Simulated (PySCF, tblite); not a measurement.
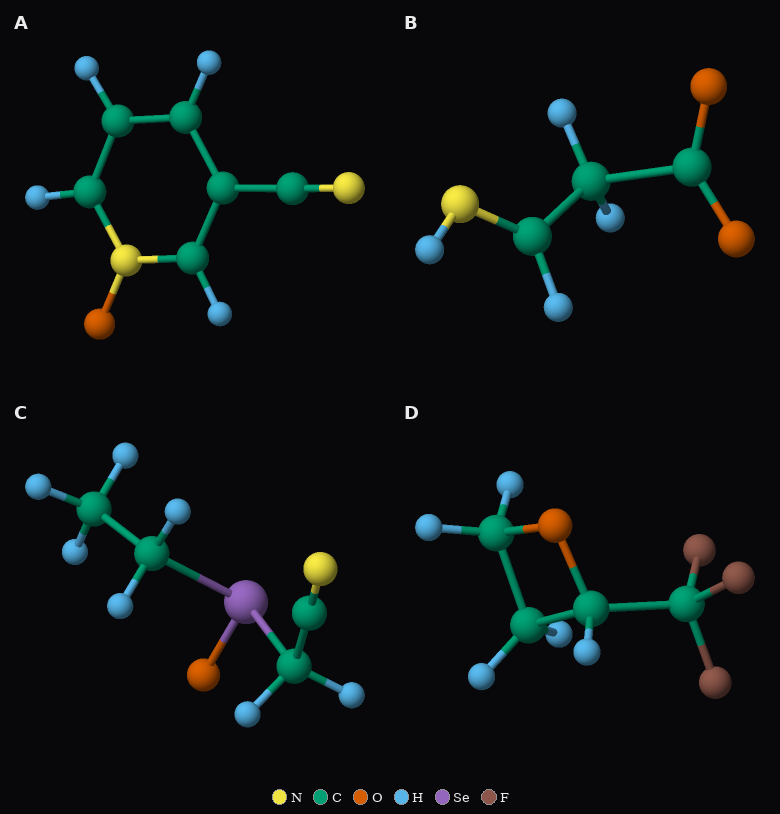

Source: calculation with PySCF and tblite.

```xyz
10
charge -1, multiplicity 1
N     1.6711    0.2661    1.0359
C     0.9697    0.0308   -0.0023
C    -0.2767   -0.7050    0.0348
C    -1.4954    0.3624   -0.3245
O    -1.4614    0.7863   -1.4730
O    -2.2748    0.5486    0.5988
H     2.4736    0.8730    0.8588
H     1.2259    0.4250   -1.0003
H    -0.4758   -1.1388    1.0120
H    -0.3474   -1.4438   -0.7627
```

> Which panel shows the molecule in this file?

B. The file holds C3H4NO2(-), `[H]/N=C/CC(=O)[O-]`.

Wall times: PySCF (10 atoms), 15 s, on one thread of Arm Neoverse N1. The hosts were shared with other jobs, which can slow a run.
